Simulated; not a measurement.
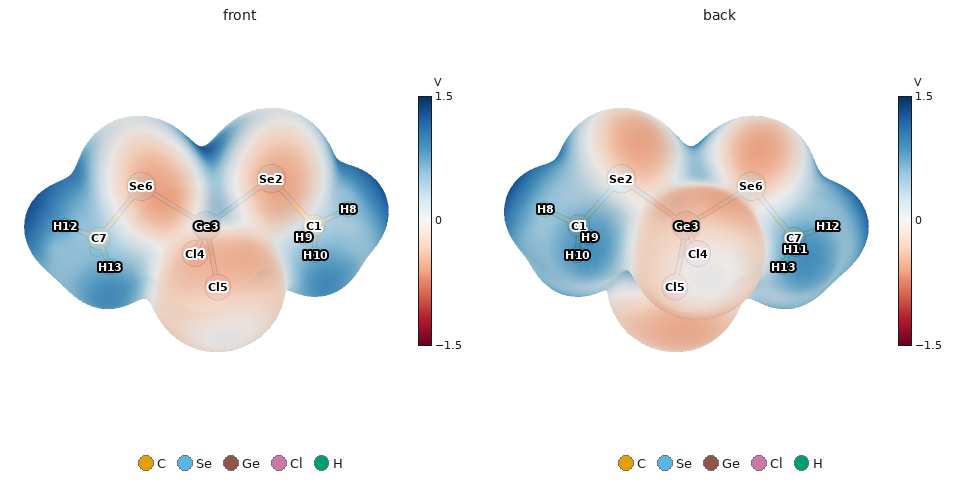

Figure 1: C$_{2}$H$_{6}$Cl$_{2}$GeSe$_{2}$. The electrostatic potential painted on the density surface at 0.002 e/bohr³, seen from the front and from behind; the colour scale runs from red (negative) to blue (positive).

Geometry: PBE0-D4/def2-TZVP.

Computed with RKS PBE0-D4/def2-TZVPP.

| atom | x (Å) | y (Å) | z (Å) |
| --- | --- | --- | --- |
| C | -2.7305 | 1.4389 | -0.7240 |
| Se | -1.3787 | 1.9527 | 0.5940 |
| Ge | 0.0451 | 0.1709 | 0.1660 |
| Cl | -0.9878 | -1.7110 | 0.4243 |
| Cl | 0.5901 | 0.1158 | -1.9257 |
| Se | 1.9392 | 0.2555 | 1.5041 |
| C | 2.7511 | -1.3756 | 0.7908 |
| H | -3.5074 | 2.1987 | -0.6573 |
| H | -3.1414 | 0.4636 | -0.4740 |
| H | -2.2957 | 1.4374 | -1.7208 |
| H | 2.1024 | -2.2273 | 0.9813 |
| H | 3.6899 | -1.4942 | 1.3291 |
| H | 2.9441 | -1.2599 | -0.2731 |

Question: Where is the surface potential most negative and most positive?

Answer: The most negative region (about −0.6 V, or −14 kcal/mol for a unit charge) lies over Se2, Cl4, Cl5 and Se6, the most positive (about +1.3 V, or +30 kcal/mol for a unit charge) over Ge3, H8 and H12.

Timing: the PBE0-D4/def2-TZVPP single point behind this (13 atoms in its input) took 4.8 s (wall time) on one NVIDIA H100 GPU, with 4 threads of AMD EPYC 7R13. Launch command: `dft run in.yaml --threads 4 --pin off --events-out ev --progress --plain --max-ram 66560MiB --backend cuda --devices 0, --max-vram 37GiB`. The host and GPU were shared, and the program was a development build.
